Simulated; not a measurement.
Molecular dynamics of SnH₅Cl (part 1 of 3)

- system: SnH₅Cl
- method: RKS BLYP-D4/def2-SVP

It belongs to a series of runs on one base structure; here: dynamics from the highest image of the converged band.

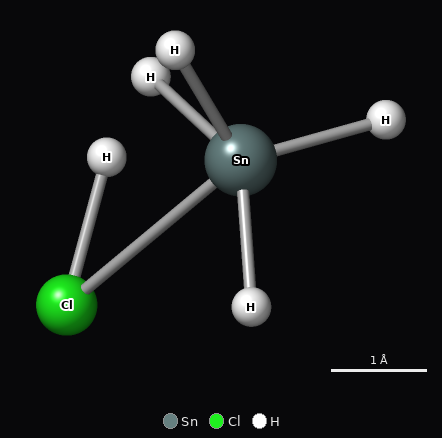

Figure 1. The starting structure (ball-and-stick view, seen at a tilt). Sticks mark near contacts.

Key numbers

| quantity | value |
| --- | --- |
| outcome | finished |
| mean temperature over the second half | 2232 K |
| trajectory | 200 steps, 100 fs |
| ensemble | nve |
| temperature in the input | 300.0 K |
| time step | 0.5 fs |
| potential energy (last step) | −18429.0971 eV |
| mean-field energy (last step) | −18428.9132 eV |
| largest force (length of the vector) (last step) | 0.955 eV/Å |
| hardware | 1 thread of AMD EPYC (Zen 5), 32 GiB of memory available, shared host |
| wall time | 1.7 min |
| peak memory | 0.14 GiB |

So short a trajectory is not equilibrated.

Input
```yaml
crystal:
  periodic: [false, false, false]
  atoms:
    - { symbol: Sn, position_ang: [-0.206897, 0.0, -0.176334] }
    - { symbol: Cl, position_ang: [-0.144654, -1.0e-06, 2.723157] }
    - { symbol: H, position_ang: [1.503514, 1.0e-06, 0.087771] }
    - { symbol: H, position_ang: [-0.68448, 1.469899, -0.959933] }
    - { symbol: H, position_ang: [-0.68448, -1.4699, -0.959931] }
    - { symbol: H, position_ang: [-1.918996, 1.0e-06, 0.871731] }
    - { symbol: H, position_ang: [-1.419806, 0.0, 1.731338] }
basis:
  gaussian: { orbitals: def2-SVP }
hamiltonian:
  xc: blyp
  dispersion: d4
md:
  timestep: 0.5
  n_steps: 200
  ensemble: nve
  temperature: 300.0
  initial_velocities: maxwell_boltzmann
  seed: 2309
```

Command:
```bash
dft run input.yaml --threads 1 --pin off --max-ram 2048MiB --backend cpu --events-out ev --progress --plain --runs-dir out
```

What the program printed
```
Engine: dft, x86_64-unknown-linux-gnu
Functional definition: BLYP
  parameter beta = 0.0042
  parameter a = 0.04918
  parameter b = 0.132
  parameter c = 0.2533
  parameter d = 0.349
  exchange = b88_x(beta = beta)
  correlation = lyp_c(a = a, b = b, c = c, d = d)
776 factors; their error is unknown
mean field evaluation 1: about -18426.0017 eV, gradient 1.9e1 eV
mean field evaluation 2: about -18424.7953 eV, gradient 2.8e1 eV
mean field evaluation 4: about -18427.2185 eV, gradient 1.8e0 eV
mean field evaluation 8: about -18427.2096 eV, gradient 2.1e-2 eV
mean field -18427.20964736 eV, -677.1874641291 hartree, gradient 6.3e-5 eV, S^2 0.000000; 0 other end points of the search recorded, 0 dependent functions left out
the calculation of the forces begins
reference -18427.20998198 eV, -677.1874764263 hartree; 22, 22 occupied and 47, 47 virtual orbitals, 776 factors
md step     0: t =     0.00 fs  T =   300.0 K  F+E_penalty+E_count = -18427.47199247 eV  E_kin = 0.193890 eV  conserved = -18427.27810247 eV  (25 SCF iters)
these checks for a lower state are left out or cut short: starts, cluster_reference, orbital_swaps, neighbouring_geometries, increment
776 factors; their error is unknown
mean field evaluation 16: about -18427.2269 eV, gradient 7.3e-1 eV
mean field -18427.20839668 eV, -677.1874181675 hartree, gradient 1.2e-5 eV, S^2 0.000000; 0 other end points of the search recorded, 0 dependent functions left out
the calculation of the forces begins
reference -18427.20873155 eV, -677.1874304738 hartree; 22, 22 occupied and 47, 47 virtual orbitals, 776 factors
md step     1: t =     0.50 fs  T =   297.4 K  F+E_penalty+E_count = -18427.47028616 eV  E_kin = 0.192187 eV  conserved = -18427.27809869 eV  (26 SCF iters, 3 dispersion substeps)
[... from here on the SCF iterations and repeated set-up lines of each step are left out, up to the last step ...]
md step     2: t =     1.00 fs  T =   289.9 K  F+E_penalty+E_count = -18427.46543052 eV  E_kin = 0.187352 eV  conserved = -18427.27807890 eV  (27 SCF iters, 3 dispersion substeps)
md step     3: t =     1.50 fs  T =   278.1 K  F+E_penalty+E_count = -18427.45776386 eV  E_kin = 0.179718 eV  conserved = -18427.27804565 eV  (27 SCF iters, 3 dispersion substeps)
md step     4: t =     2.00 fs  T =   262.8 K  F+E_penalty+E_count = -18427.44783663 eV  E_kin = 0.169834 eV  conserved = -18427.27800259 eV  (27 SCF iters, 3 dispersion substeps)
md step     5: t =     2.50 fs  T =   245.1 K  F+E_penalty+E_count = -18427.43635082 eV  E_kin = 0.158397 eV  conserved = -18427.27795420 eV  (27 SCF iters, 3 dispersion substeps)
md step     6: t =     3.00 fs  T =   226.2 K  F+E_penalty+E_count = -18427.42408798 eV  E_kin = 0.146183 eV  conserved = -18427.27790524 eV  (28 SCF iters, 3 dispersion substeps)
md step     7: t =     3.50 fs  T =   207.3 K  F+E_penalty+E_count = -18427.41183418 eV  E_kin = 0.133974 eV  conserved = -18427.27786041 eV  (28 SCF iters, 3 dispersion substeps)
md step     8: t =     4.00 fs  T =   189.5 K  F+E_penalty+E_count = -18427.40030825 eV  E_kin = 0.122485 eV  conserved = -18427.27782339 eV  (28 SCF iters, 3 dispersion substeps)
md step     9: t =     4.50 fs  T =   173.8 K  F+E_penalty+E_count = -18427.39010157 eV  E_kin = 0.112304 eV  conserved = -18427.27779726 eV  (28 SCF iters, 3 dispersion substeps)
md step    10: t =     5.00 fs  T =   160.7 K  F+E_penalty+E_count = -18427.38163206 eV  E_kin = 0.103848 eV  conserved = -18427.27778368 eV  (28 SCF iters, 3 dispersion substeps)
md step    11: t =     5.50 fs  T =   150.6 K  F+E_penalty+E_count = -18427.37511824 eV  E_kin = 0.097335 eV  conserved = -18427.27778298 eV  (21 SCF iters, 3 dispersion substeps)
md step    12: t =     6.00 fs  T =   143.6 K  F+E_penalty+E_count = -18427.37057396 eV  E_kin = 0.092780 eV  conserved = -18427.27779424 eV  (21 SCF iters, 3 dispersion substeps)
md step    13: t =     6.50 fs  T =   139.3 K  F+E_penalty+E_count = -18427.36782270 eV  E_kin = 0.090007 eV  conserved = -18427.27781553 eV  (28 SCF iters, 3 dispersion substeps)
md step    14: t =     7.00 fs  T =   137.2 K  F+E_penalty+E_count = -18427.36652827 eV  E_kin = 0.088684 eV  conserved = -18427.27784415 eV  (28 SCF iters, 3 dispersion substeps)
md step    15: t =     7.50 fs  T =   136.7 K  F+E_penalty+E_count = -18427.36623792 eV  E_kin = 0.088361 eV  conserved = -18427.27787688 eV  (28 SCF iters, 3 dispersion substeps)
md step    16: t =     8.00 fs  T =   137.0 K  F+E_penalty+E_count = -18427.36643355 eV  E_kin = 0.088524 eV  conserved = -18427.27790987 eV  (28 SCF iters, 3 dispersion substeps)
md step    17: t =     8.50 fs  T =   137.2 K  F+E_penalty+E_count = -18427.36659002 eV  E_kin = 0.088650 eV  conserved = -18427.27793994 eV  (28 SCF iters, 3 dispersion substeps)
md step    18: t =     9.00 fs  T =   136.6 K  F+E_penalty+E_count = -18427.36623346 eV  E_kin = 0.088270 eV  conserved = -18427.27796344 eV  (25 SCF iters, 3 dispersion substeps)
md step    19: t =     9.50 fs  T =   134.6 K  F+E_penalty+E_count = -18427.36500091 eV  E_kin = 0.087024 eV  conserved = -18427.27797678 eV  (27 SCF iters, 3 dispersion substeps)
md step    20: t =    10.00 fs  T =   131.1 K  F+E_penalty+E_count = -18427.36269479 eV  E_kin = 0.084718 eV  conserved = -18427.27797724 eV  (27 SCF iters, 3 dispersion substeps)
md step    21: t =    10.50 fs  T =   125.9 K  F+E_penalty+E_count = -18427.35932565 eV  E_kin = 0.081363 eV  conserved = -18427.27796315 eV  (27 SCF iters, 3 dispersion substeps)
md step    22: t =    11.00 fs  T =   119.5 K  F+E_penalty+E_count = -18427.35513665 eV  E_kin = 0.077202 eV  conserved = -18427.27793441 eV  (27 SCF iters, 3 dispersion substeps)
md step    23: t =    11.50 fs  T =   112.5 K  F+E_penalty+E_count = -18427.35060238 eV  E_kin = 0.072709 eV  conserved = -18427.27789288 eV  (27 SCF iters, 3 dispersion substeps)
md step    24: t =    12.00 fs  T =   106.1 K  F+E_penalty+E_count = -18427.34639653 eV  E_kin = 0.068554 eV  conserved = -18427.27784254 eV  (27 SCF iters, 3 dispersion substeps)
md step    25: t =    12.50 fs  T =   101.4 K  F+E_penalty+E_count = -18427.34332694 eV  E_kin = 0.065538 eV  conserved = -18427.27778926 eV  (27 SCF iters, 3 dispersion substeps)
md step    26: t =    13.00 fs  T =    99.8 K  F+E_penalty+E_count = -18427.34224195 eV  E_kin = 0.064502 eV  conserved = -18427.27774019 eV  (27 SCF iters, 3 dispersion substeps)
md step    27: t =    13.50 fs  T =   102.5 K  F+E_penalty+E_count = -18427.34391866 eV  E_kin = 0.066216 eV  conserved = -18427.27770281 eV  (27 SCF iters, 3 dispersion substeps)
md step    28: t =    14.00 fs  T =   110.3 K  F+E_penalty+E_count = -18427.34894906 eV  E_kin = 0.071265 eV  conserved = -18427.27768371 eV  (27 SCF iters, 3 dispersion substeps)
md step    29: t =    14.50 fs  T =   123.7 K  F+E_penalty+E_count = -18427.35764236 eV  E_kin = 0.079955 eV  conserved = -18427.27768750 eV  (27 SCF iters, 3 dispersion substeps)
md step    30: t =    15.00 fs  T =   142.7 K  F+E_penalty+E_count = -18427.36995956 eV  E_kin = 0.092244 eV  conserved = -18427.27771590 eV  (27 SCF iters, 3 dispersion substeps)
md step    31: t =    15.50 fs  T =   166.7 K  F+E_penalty+E_count = -18427.38549192 eV  E_kin = 0.107724 eV  conserved = -18427.27776750 eV  (27 SCF iters, 3 dispersion substeps)
md step    32: t =    16.00 fs  T =   194.4 K  F+E_penalty+E_count = -18427.40348898 eV  E_kin = 0.125652 eV  conserved = -18427.27783656 eV  (27 SCF iters, 3 dispersion substeps)
md step    33: t =    16.50 fs  T =   224.4 K  F+E_penalty+E_count = -18427.42294938 eV  E_kin = 0.145037 eV  conserved = -18427.27791251 eV  (27 SCF iters, 3 dispersion substeps)
md step    34: t =    17.00 fs  T =   255.0 K  F+E_penalty+E_count = -18427.44279111 eV  E_kin = 0.164812 eV  conserved = -18427.27797918 eV  (27 SCF iters, 3 dispersion substeps)
md step    35: t =    17.50 fs  T =   284.8 K  F+E_penalty+E_count = -18427.46211005 eV  E_kin = 0.184094 eV  conserved = -18427.27801632 eV  (27 SCF iters, 3 dispersion substeps)
md step    36: t =    18.00 fs  T =   313.3 K  F+E_penalty+E_count = -18427.48049184 eV  E_kin = 0.202485 eV  conserved = -18427.27800651 eV  (27 SCF iters, 3 dispersion substeps)
md step    37: t =    18.50 fs  T =   340.9 K  F+E_penalty+E_count = -18427.49826540 eV  E_kin = 0.220319 eV  conserved = -18427.27794591 eV  (25 SCF iters, 3 dispersion substeps)
md step    38: t =    19.00 fs  T =   369.3 K  F+E_penalty+E_count = -18427.51652844 eV  E_kin = 0.238673 eV  conserved = -18427.27785498 eV  (27 SCF iters, 3 dispersion substeps)
md step    39: t =    19.50 fs  T =   400.8 K  F+E_penalty+E_count = -18427.53680092 eV  E_kin = 0.259024 eV  conserved = -18427.27777711 eV  (27 SCF iters, 3 dispersion substeps)
md step    40: t =    20.00 fs  T =   437.3 K  F+E_penalty+E_count = -18427.56035474 eV  E_kin = 0.282598 eV  conserved = -18427.27775684 eV  (27 SCF iters, 3 dispersion substeps)
md step    41: t =    20.50 fs  T =   479.3 K  F+E_penalty+E_count = -18427.58755479 eV  E_kin = 0.309746 eV  conserved = -18427.27780900 eV  (26 SCF iters, 3 dispersion substeps)
md step    42: t =    21.00 fs  T =   525.7 K  F+E_penalty+E_count = -18427.61766032 eV  E_kin = 0.339755 eV  conserved = -18427.27790514 eV  (26 SCF iters, 3 dispersion substeps)
md step    43: t =    21.50 fs  T =   574.5 K  F+E_penalty+E_count = -18427.64927170 eV  E_kin = 0.371279 eV  conserved = -18427.27799240 eV  (26 SCF iters, 3 dispersion substeps)
md step    44: t =    22.00 fs  T =   623.7 K  F+E_penalty+E_count = -18427.68114013 eV  E_kin = 0.403112 eV  conserved = -18427.27802809 eV  (26 SCF iters, 3 dispersion substeps)
md step    45: t =    22.50 fs  T =   672.8 K  F+E_penalty+E_count = -18427.71281293 eV  E_kin = 0.434810 eV  conserved = -18427.27800245 eV  (26 SCF iters, 3 dispersion substeps)
md step    46: t =    23.00 fs  T =   722.3 K  F+E_penalty+E_count = -18427.74474438 eV  E_kin = 0.466806 eV  conserved = -18427.27793791 eV  (26 SCF iters, 3 dispersion substeps)
md step    47: t =    23.50 fs  T =   773.7 K  F+E_penalty+E_count = -18427.77788200 eV  E_kin = 0.500012 eV  conserved = -18427.27787001 eV  (26 SCF iters, 3 dispersion substeps)
md step    48: t =    24.00 fs  T =   828.2 K  F+E_penalty+E_count = -18427.81307395 eV  E_kin = 0.535247 eV  conserved = -18427.27782735 eV  (27 SCF iters, 3 dispersion substeps)
md step    49: t =    24.50 fs  T =   886.4 K  F+E_penalty+E_count = -18427.85070279 eV  E_kin = 0.572880 eV  conserved = -18427.27782319 eV  (27 SCF iters, 3 dispersion substeps)
md step    50: t =    25.00 fs  T =   948.1 K  F+E_penalty+E_count = -18427.89065163 eV  E_kin = 0.612788 eV  conserved = -18427.27786378 eV  (26 SCF iters, 3 dispersion substeps)
md step    51: t =    25.50 fs  T =  1012.5 K  F+E_penalty+E_count = -18427.93233045 eV  E_kin = 0.654374 eV  conserved = -18427.27795604 eV  (26 SCF iters, 3 dispersion substeps)
md step    52: t =    26.00 fs  T =  1077.6 K  F+E_penalty+E_count = -18427.97452109 eV  E_kin = 0.696421 eV  conserved = -18427.27809959 eV  (26 SCF iters, 3 dispersion substeps)
md step    53: t =    26.50 fs  T =  1140.3 K  F+E_penalty+E_count = -18428.01522659 eV  E_kin = 0.736962 eV  conserved = -18427.27826447 eV  (26 SCF iters, 3 dispersion substeps)
md step    54: t =    27.00 fs  T =  1197.1 K  F+E_penalty+E_count = -18428.05203908 eV  E_kin = 0.773656 eV  conserved = -18427.27838316 eV  (25 SCF iters, 3 dispersion substeps)
md step    55: t =    27.50 fs  T =  1245.3 K  F+E_penalty+E_count = -18428.08320079 eV  E_kin = 0.804819 eV  conserved = -18427.27838222 eV  (26 SCF iters, 3 dispersion substeps)
md step    56: t =    28.00 fs  T =  1285.0 K  F+E_penalty+E_count = -18428.10875692 eV  E_kin = 0.830513 eV  conserved = -18427.27824398 eV  (26 SCF iters, 3 dispersion substeps)
md step    57: t =    28.50 fs  T =  1319.4 K  F+E_penalty+E_count = -18428.13079305 eV  E_kin = 0.852744 eV  conserved = -18427.27804924 eV  (25 SCF iters, 3 dispersion substeps)
md step    58: t =    29.00 fs  T =  1352.7 K  F+E_penalty+E_count = -18428.15218554 eV  E_kin = 0.874246 eV  conserved = -18427.27793941 eV  (27 SCF iters, 3 dispersion substeps)
md step    59: t =    29.50 fs  T =  1387.2 K  F+E_penalty+E_count = -18428.17452553 eV  E_kin = 0.896530 eV  conserved = -18427.27799536 eV  (27 SCF iters, 3 dispersion substeps)
md step    60: t =    30.00 fs  T =  1421.6 K  F+E_penalty+E_count = -18428.19694852 eV  E_kin = 0.918788 eV  conserved = -18427.27816041 eV  (25 SCF iters, 3 dispersion substeps)
md step    61: t =    30.50 fs  T =  1452.4 K  F+E_penalty+E_count = -18428.21697769 eV  E_kin = 0.938685 eV  conserved = -18427.27829278 eV  (27 SCF iters, 3 dispersion substeps)
md step    62: t =    31.00 fs  T =  1476.6 K  F+E_penalty+E_count = -18428.23260840 eV  E_kin = 0.954316 eV  conserved = -18427.27829250 eV  (27 SCF iters, 3 dispersion substeps)
md step    63: t =    31.50 fs  T =  1494.2 K  F+E_penalty+E_count = -18428.24383470 eV  E_kin = 0.965674 eV  conserved = -18427.27816091 eV  (25 SCF iters, 3 dispersion substeps)
md step    64: t =    32.00 fs  T =  1508.1 K  F+E_penalty+E_count = -18428.25265298 eV  E_kin = 0.974681 eV  conserved = -18427.27797210 eV  (26 SCF iters, 3 dispersion substeps)
md step    65: t =    32.50 fs  T =  1522.7 K  F+E_penalty+E_count = -18428.26191635 eV  E_kin = 0.984106 eV  conserved = -18427.27780998 eV  (26 SCF iters, 3 dispersion substeps)
md step    66: t =    33.00 fs  T =  1541.5 K  F+E_penalty+E_count = -18428.27403320 eV  E_kin = 0.996303 eV  conserved = -18427.27773010 eV  (27 SCF iters, 3 dispersion substeps)
md step    67: t =    33.50 fs  T =  1566.5 K  F+E_penalty+E_count = -18428.29016988 eV  E_kin = 1.012414 eV  conserved = -18427.27775579 eV  (26 SCF iters, 3 dispersion substeps)
md step    68: t =    34.00 fs  T =  1596.9 K  F+E_penalty+E_count = -18428.30994848 eV  E_kin = 1.032064 eV  conserved = -18427.27788470 eV  (26 SCF iters, 3 dispersion substeps)
md step    69: t =    34.50 fs  T =  1629.8 K  F+E_penalty+E_count = -18428.33144243 eV  E_kin = 1.053362 eV  conserved = -18427.27808037 eV  (26 SCF iters, 3 dispersion substeps)
md step    70: t =    35.00 fs  T =  1660.8 K  F+E_penalty+E_count = -18428.35166708 eV  E_kin = 1.073406 eV  conserved = -18427.27826140 eV  (26 SCF iters, 3 dispersion substeps)
md step    71: t =    35.50 fs  T =  1685.8 K  F+E_penalty+E_count = -18428.36783949 eV  E_kin = 1.089515 eV  conserved = -18427.27832404 eV  (26 SCF iters, 3 dispersion substeps)
md step    72: t =    36.00 fs  T =  1703.2 K  F+E_penalty+E_count = -18428.37900969 eV  E_kin = 1.100801 eV  conserved = -18427.27820897 eV  (27 SCF iters, 3 dispersion substeps)
md step    73: t =    36.50 fs  T =  1715.9 K  F+E_penalty+E_count = -18428.38693492 eV  E_kin = 1.108960 eV  conserved = -18427.27797516 eV  (27 SCF iters, 3 dispersion substeps)
md step    74: t =    37.00 fs  T =  1728.8 K  F+E_penalty+E_count = -18428.39513515 eV  E_kin = 1.117345 eV  conserved = -18427.27779023 eV  (27 SCF iters, 3 dispersion substeps)
md step    75: t =    37.50 fs  T =  1746.2 K  F+E_penalty+E_count = -18428.40636784 eV  E_kin = 1.128566 eV  conserved = -18427.27780136 eV  (27 SCF iters, 3 dispersion substeps)
md step    76: t =    38.00 fs  T =  1767.7 K  F+E_penalty+E_count = -18428.42047620 eV  E_kin = 1.142485 eV  conserved = -18427.27799084 eV  (26 SCF iters, 3 dispersion substeps)
md step    77: t =    38.50 fs  T =  1789.3 K  F+E_penalty+E_count = -18428.43464016 eV  E_kin = 1.156444 eV  conserved = -18427.27819578 eV  (26 SCF iters, 3 dispersion substeps)
md step    78: t =    39.00 fs  T =  1806.4 K  F+E_penalty+E_count = -18428.44576846 eV  E_kin = 1.167506 eV  conserved = -18427.27826215 eV  (26 SCF iters, 3 dispersion substeps)
md step    79: t =    39.50 fs  T =  1817.5 K  F+E_penalty+E_count = -18428.45281785 eV  E_kin = 1.174660 eV  conserved = -18427.27815824 eV  (27 SCF iters, 3 dispersion substeps)
md step    80: t =    40.00 fs  T =  1824.8 K  F+E_penalty+E_count = -18428.45734013 eV  E_kin = 1.179381 eV  conserved = -18427.27795864 eV  (27 SCF iters, 3 dispersion substeps)
md step    81: t =    40.50 fs  T =  1832.9 K  F+E_penalty+E_count = -18428.46237686 eV  E_kin = 1.184609 eV  conserved = -18427.27776819 eV  (27 SCF iters, 3 dispersion substeps)
md step    82: t =    41.00 fs  T =  1846.2 K  F+E_penalty+E_count = -18428.47083949 eV  E_kin = 1.193175 eV  conserved = -18427.27766445 eV  (27 SCF iters, 3 dispersion substeps)
md step    83: t =    41.50 fs  T =  1867.0 K  F+E_penalty+E_count = -18428.48432089 eV  E_kin = 1.206639 eV  conserved = -18427.27768230 eV  (27 SCF iters, 3 dispersion substeps)
md step    84: t =    42.00 fs  T =  1895.0 K  F+E_penalty+E_count = -18428.50257805 eV  E_kin = 1.224762 eV  conserved = -18427.27781594 eV  (27 SCF iters, 3 dispersion substeps)
md step    85: t =    42.50 fs  T =  1927.2 K  F+E_penalty+E_count = -18428.52359771 eV  E_kin = 1.245581 eV  conserved = -18427.27801630 eV  (27 SCF iters, 3 dispersion substeps)
```
